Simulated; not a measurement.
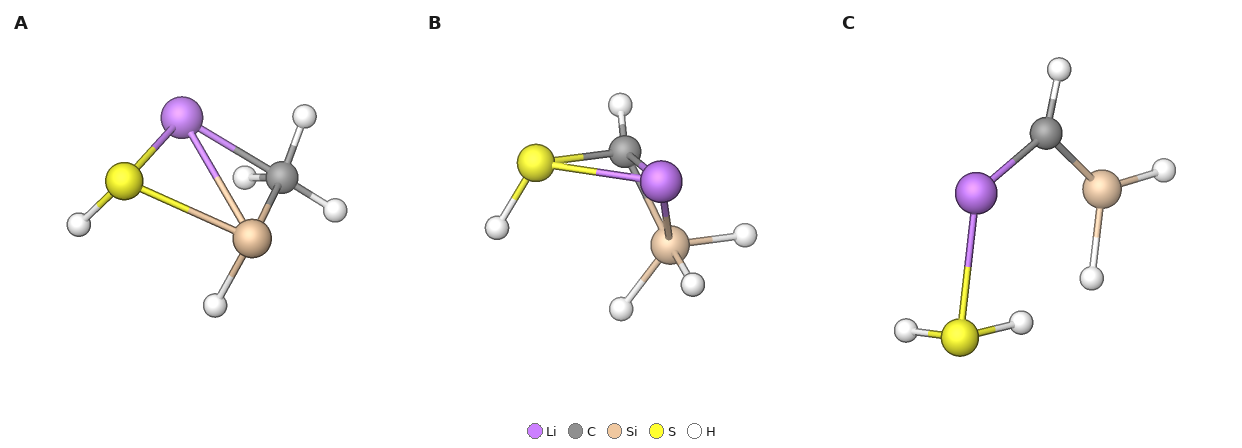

3 stationary structures of one formula. Geometries: PBE-D4/def2-SVP. Electronic energies: PBE-D4/def2-SVP, without zero-point energy. No frequency run is at hand to confirm each as a minimum. Each is one conformer, not always the lowest.

Which structure is the most stable?

A is lowest; B lies 0.935 eV above it, C lies 2.323 eV above it.

Timing: 3 timed runs behind this (inputs of 9 atoms) needed 25 to 50 s of wall time each, on 2 threads of Intel Xeon 6975P-C. The hosts were shared, and the program was a development build.
